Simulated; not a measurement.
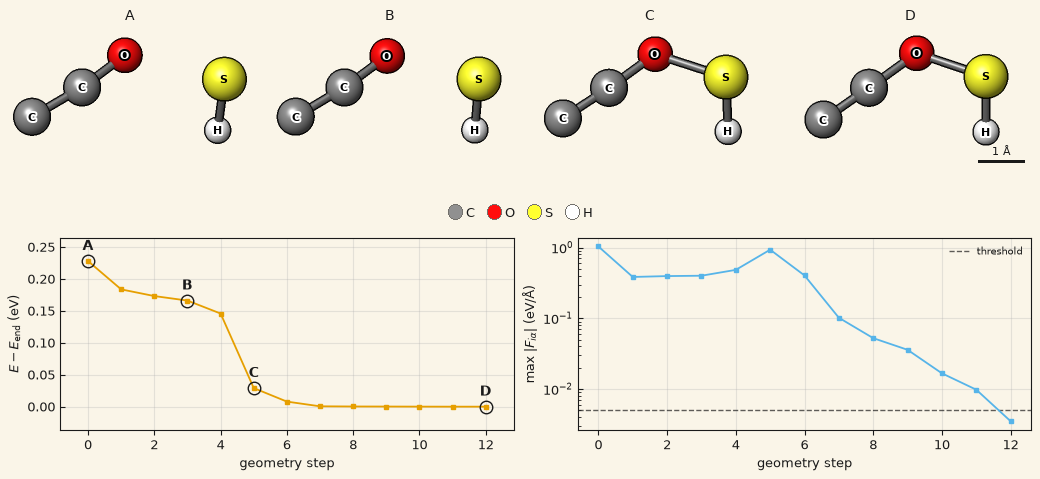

Frames of a relaxation of C2HOS (charge −1), marked on the history of the run. The picture is a ball-and-stick view, seen face on.



Method: RKS PBE0-D4/def2-TZVPD. Set-up: force threshold 0.005 eV/Å; at most 200 steps.

Question: Describe the path.

Answer: The largest move after the best rigid fit is that of the S atom, 0.42 Å. Largest moves by element: S 0.42 Å, O 0.27 Å, H 0.26 Å, C 0.26 Å. Among the contacts that change: O–S 2.362 → 1.694 Å, C–S 3.137 → 2.579 Å, C–O 1.239 → 1.336 Å, C–C 1.308 → 1.243 Å. New bonds form, among them: O–S (2.36 → 1.69 Å). Among the angles between lasting bonds that change: C–C–O 171.8° → 176.8°. Over 12 geometry steps the energy falls by 0.228 eV. Largest force component: 1 eV/Å at the start, 0.0035 eV/Å at the end. Cost: 46 s on 2 threads of Arm Neoverse V1, on a shared host. From step 0 to 3: the S atom moves most (0.12 Å), energy −0.062 eV. From step 3 to 5: the S atom moves most (0.30 Å), energy −0.137 eV. From step 5 to 12: the H atom moves most (0.05 Å), energy −0.029 eV.

```tsv
step	E − E(0), eV	largest force component, eV/Å
0	0.0000	1.0347
1	-0.0443	0.3838
2	-0.0548	0.3949
3	-0.0619	0.3997
4	-0.0822	0.4836
5	-0.1989	0.9322
6	-0.2201	0.4029
7	-0.2274	0.1018
8	-0.2277	0.0524
9	-0.2278	0.0359
10	-0.2279	0.0167
11	-0.2280	0.0098
12	-0.2280	0.0035
```

Limits of the set-up: the start holds two separate molecules, 2.4 Å apart at their closest, whose relative position is a soft coordinate.
